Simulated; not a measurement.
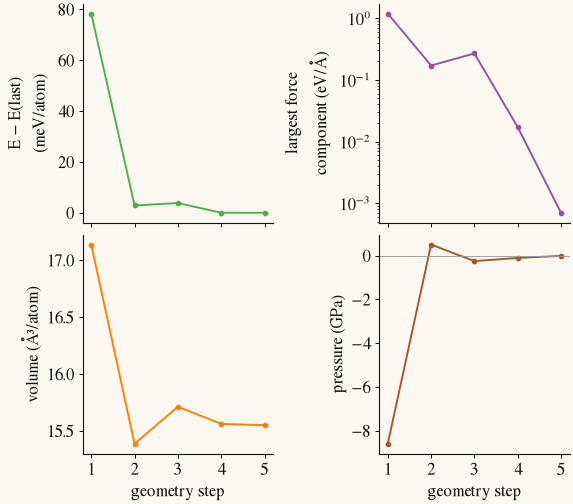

History of a geometry optimisation. Atoms and cell relax. A closing SCF on a freshly chosen basis isn't drawn.

```
crystal:
  lattice:
    - [1.926425, 3.336661, 0.0]
    - [-1.926425, 3.336661, 0.0]
    - [0.0, 0.0, 6.665524]
  atoms:
    - { symbol: Ca, position: [0.0, 0.0, 0.0] }
    - { symbol: Al, position: [0.3333, 0.3334, 0.63] }
    - { symbol: Al, position: [0.6667, 0.6666, 0.37] }
    - { symbol: B, position: [0.3333, 0.3334, 0.27] }
    - { symbol: B, position: [0.6667, 0.6666, 0.73] }
  symmetry: { tolerance: 0.0003 }
kpoints:
  mp_grid: { grid: [5, 5, 3], shift: [0, 0, 0] }
magnetization:
  spin_polarized: false
scf:
  occupations: { method: fermi_dirac, width: 0.0132 }
hamiltonian:
  pseudopotentials: { kind: paw }
  xc: r2scan
basis:
  ecutwfc: 500
output:
  forces: true
  stress: true
  eigenvalues: true
relax:
  max_steps: 40
  cell: {}
  f_tol: 0.005
  max_displacement: 0.5
```

Run as:
```bash
dft run input.yaml --threads 1 --pin off --max-ram 2560MiB --backend cpu --events-out ev --progress --plain --runs-dir out
```

How did the optimisation end?

The optimisation met its thresholds at geometry 5, counting the start as the first. The energy fell by about 78 meV/atom from the first step to the last. Step 3 went uphill and was rejected by the line search. The largest force component goes from about 1.2 eV/Å at the start to 7 × 10⁻⁴ eV/Å at the end.

What happens to the cell?

The volume shrinks from 17.1 to 15.5 Å³ per atom (−9 %), as the pressure goes from −8.6 GPa to about 0 GPa. The start was expanded.

Timing: the run behind this (5 atoms in its input) took 20 s of wall time on one thread of Intel Xeon Platinum 8488C (Sapphire Rapids), with a peak memory of 0.59 GiB. The host was shared with other jobs. The program was a development build.
